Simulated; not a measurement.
A series of calculations on AlNH$_{6}$O

Part 1: Relaxation

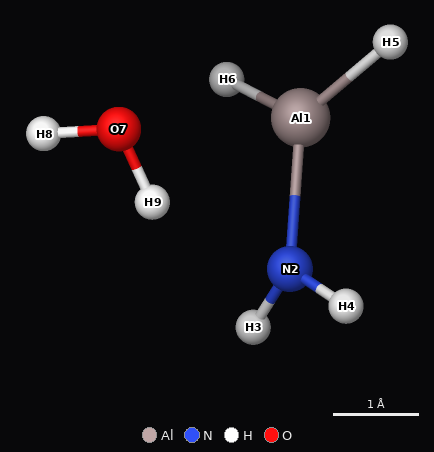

This is the input geometry for a relaxation of AlNH$_{6}$O. A ball-and-stick model, seen at a tilt.

The run was meant to prepare an end point of a later path (reaction) calculation, from a guessed geometry; whether the relaxed structure still is that end point isn't judged here.

The calculation used RHF/def2-SVP.

Input
```yaml
crystal:
  periodic: [false, false, false]
  atoms:
    - { symbol: Al, position_ang: [0.083192, -0.303074, 0.153007] }
    - { symbol: "N", position_ang: [0.026899, -0.165061, 2.017505] }
    - { symbol: H, position_ang: [-0.76551, -0.460543, 2.557706] }
    - { symbol: H, position_ang: [0.851613, -0.195207, 2.588377] }
    - { symbol: H, position_ang: [1.487172, -0.249154, -0.554196] }
    - { symbol: H, position_ang: [-1.280797, -0.611272, -0.573552] }
    - { symbol: O, position_ang: [-0.403426, 2.564006, 0.749127] }
    - { symbol: H, position_ang: [-1.295162, 2.878465, 0.730389] }
    - { symbol: H, position_ang: [-0.330182, 2.01834, 1.551538] }
basis:
  gaussian: { orbitals: def2-SVP }
hamiltonian:
  xc: hf
relax:
  f_tol: 0.03
  max_steps: 50
output:
  orbitals: {}
```

Launched with:
```bash
dft run input.yaml --threads 1 --pin off --max-ram 2048MiB --backend cpu --events-out ev --progress --plain --runs-dir out
```

Predict the outcome.

The energy falls by 0.530 eV in 8 accepted moves (10 points after the start). Largest force component: 1.5 eV/Å at the start, 0.027 eV/Å at the end. The line search rejected the trial steps at points 6, 8 of the run, counted from 0. The atom that moves furthest after the best rigid fit is H8 (0.65 Å). Largest moves by element: H 0.65 Å, O 0.47 Å, Al 0.47 Å, N 0.13 Å. Near-neighbour distances that change, for instance: Al1–O7 2.969 → 2.042 Å, Al1–N2 1.870 → 1.815 Å, Al1–H6 1.576 → 1.598 Å, O7–H9 0.973 → 0.953 Å. New bonds form, among them: Al1–O7 (2.97 → 2.04 Å). Bond angles that change, for instance: H5–Al1–H6 124.9° → 120.1°, H8–O7–H9 105.9° → 109.2°.

Step by step:

```json
{"step": "0", "E − E(0), eV": "0.0000", "largest force component, eV/Å": "1.5492", "note": ""}
{"step": "1", "E − E(0), eV": "-0.1207", "largest force component, eV/Å": "1.4284", "note": ""}
{"step": "2", "E − E(0), eV": "-0.3143", "largest force component, eV/Å": "1.3934", "note": ""}
{"step": "3", "E − E(0), eV": "-0.4535", "largest force component, eV/Å": "1.1118", "note": ""}
{"step": "4", "E − E(0), eV": "-0.4774", "largest force component, eV/Å": "1.2306", "note": ""}
{"step": "5", "E − E(0), eV": "-0.5140", "largest force component, eV/Å": "0.7805", "note": ""}
{"step": "6", "E − E(0), eV": "-0.4945", "largest force component, eV/Å": "0.3620", "note": "rejected"}
{"step": "7", "E − E(0), eV": "-0.5264", "largest force component, eV/Å": "0.1260", "note": ""}
{"step": "8", "E − E(0), eV": "-0.5263", "largest force component, eV/Å": "0.0791", "note": "rejected"}
{"step": "9", "E − E(0), eV": "-0.5291", "largest force component, eV/Å": "0.0535", "note": ""}
{"step": "10", "E − E(0), eV": "-0.5296", "largest force component, eV/Å": "0.0269", "note": ""}
```

The structure at the end:

```xyz
9

Al   -0.0164    0.1148    0.3399
N     0.0605   -0.2352    2.1193
H    -0.6804   -0.6954    2.6152
H     0.9232   -0.4192    2.5980
H     1.3515    0.0996   -0.4680
H    -1.3887   -0.2390   -0.3993
O    -0.3539    2.1078    0.6313
H    -1.0688    2.5644    0.2075
H    -0.4532    2.1786    1.5761
```

The end point in the same view:

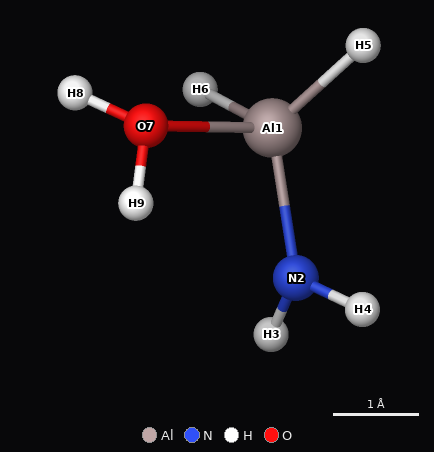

Limits of the set-up: the start holds two separate molecules, 2.3 Å apart at their closest, whose relative position is a soft coordinate and is computed without a dispersion correction; Hartree-Fock leaves out electron correlation.

Part 2: Relaxation

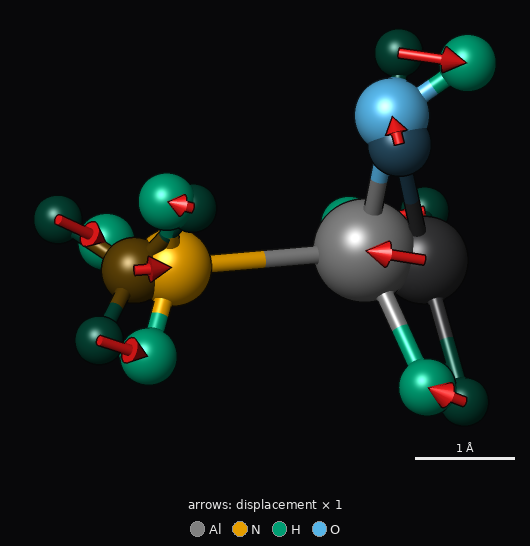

This is a relaxation of AlNH6O. The starting structure is drawn faded, the final one solid; red arrows show the displacements, at their true length. The two geometries are superimposed by the best rigid fit.

The picture is a ball-and-stick view, seen at a tilt.

The run was meant to prepare an end point of a later path (reaction) calculation, from a guessed geometry; whether the relaxed structure still is that end point isn't judged here.

The calculation used an electronic-structure code, RHF/def2-SVP. Settings: no spin polarisation; force threshold 0.03 eV/Å; at most 50 steps.

Q: What did the optimiser do to the structure, and how much energy did it gain?

A: After 11 accepted moves (12 points after the start) the energy has fallen by 21.0 kcal/mol. The largest force component goes from 0.97 to 0.012 eV/Å. The line search rejected the trial step at point 6 of the run, counted from 0. The largest move after the best rigid fit is that of an H atom, 0.80 Å. Largest moves by element: H 0.80 Å, Al 0.65 Å, N 0.40 Å, O 0.31 Å. Among the contacts that change: Al–N 3.102 → 2.066 Å, Al–H 1.568 → 1.598 Å, H–N 1.030 → 1.010 Å, Al–O 1.749 → 1.733 Å. New bonds form, among them: Al–N (3.10 → 2.07 Å). Bond angles that change, for instance: H–Al–H 124.6° → 117.4°, Al–O–H 123.7° → 128.6°. Among other motions, groups turn about Al–O by about 70°. Cost: 24 s on 1 thread of Arm Neoverse N1, on a shared host, peak memory 0.12 GiB.

Limits of the set-up: the start holds two separate molecules, 2.2 Å apart at their closest, whose relative position is a soft coordinate and is computed without a dispersion correction; Hartree-Fock leaves out electron correlation.

Part 3: Path

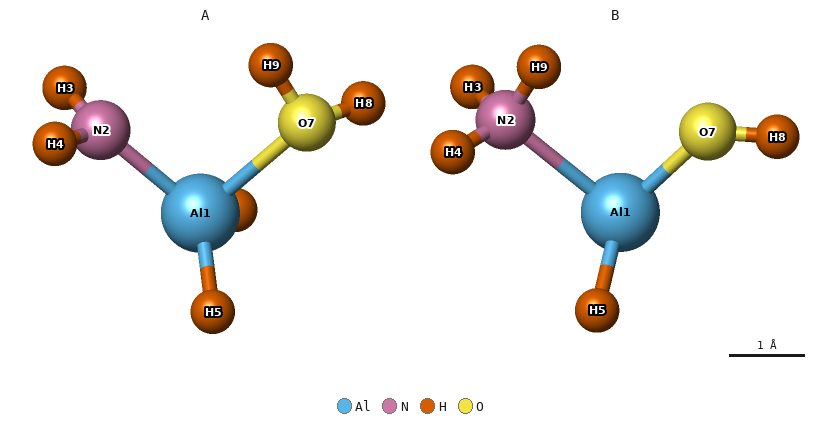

The two relaxed end points of a path for AlNH6O. The picture is a ball-and-stick view, seen at a tilt.

Method: RHF/def2-SVP.

Run with 7 movable images; climbing image; force threshold 0.05 eV/Å; iteration limit 60.

Start:
```xyz
9

Al   -0.0155    0.1137    0.3409
N     0.0596   -0.2332    2.1210
H    -0.6817   -0.6927    2.6169
H     0.9218   -0.4160    2.6010
H     1.3533    0.0974   -0.4654
H    -1.3869   -0.2419   -0.3991
O    -0.3539    2.1071    0.6284
H    -1.0685    2.5627    0.2031
H    -0.4543    2.1795    1.5730
```

End:
```xyz
9

Al   -0.1748    0.4624    0.1272
N    -0.0007    0.1412    2.1606
H    -0.7350   -0.4372    2.5369
H     0.8845   -0.2433    2.4498
H     1.3018    0.1561   -0.4005
H    -1.3333   -0.5523   -0.2990
O    -0.6128    2.1224    0.3663
H    -0.8613    2.7613   -0.2768
H    -0.0945    1.0659    2.5554
```

What barrier does the band find between them, and by what path?

The highest point, image 3, lies 8.8 kcal/mol above the start and 30.4 kcal/mol above the end; the end is at −21.6 kcal/mol relative to the start. A hydrogen atom shifts from one atom to another. Breaking: O7–H9 (0.95 → 1.15 at the top → 2.49 Å). Forming: N2–H9 (2.53 → 1.38 at the top → 1.01 Å). The band is converged. At the top, the vibrational analysis gives one imaginary mode (1506i cm⁻¹), as a transition state must have.

Energies of the converged images:

```json
{"image": "0", "path (Å)": "0.00", "E (kcal/mol)": "0.0"}
{"image": "1", "path (Å)": "0.38", "E (kcal/mol)": "0.5"}
{"image": "2", "path (Å)": "0.77", "E (kcal/mol)": "2.9"}
{"image": "3", "path (Å)": "1.15", "E (kcal/mol)": "8.8"}
{"image": "4", "path (Å)": "1.50", "E (kcal/mol)": "-5.8"}
{"image": "5", "path (Å)": "1.84", "E (kcal/mol)": "-16.4"}
{"image": "6", "path (Å)": "2.19", "E (kcal/mol)": "-19.8"}
{"image": "7", "path (Å)": "2.53", "E (kcal/mol)": "-21.2"}
{"image": "8", "path (Å)": "2.88", "E (kcal/mol)": "-21.6"}
```

The geometry at the top of the path:

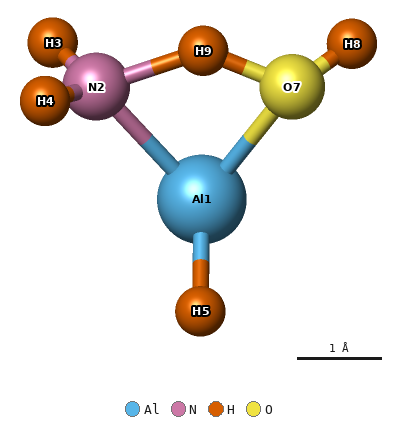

Limits of the set-up: Hartree-Fock leaves out electron correlation.
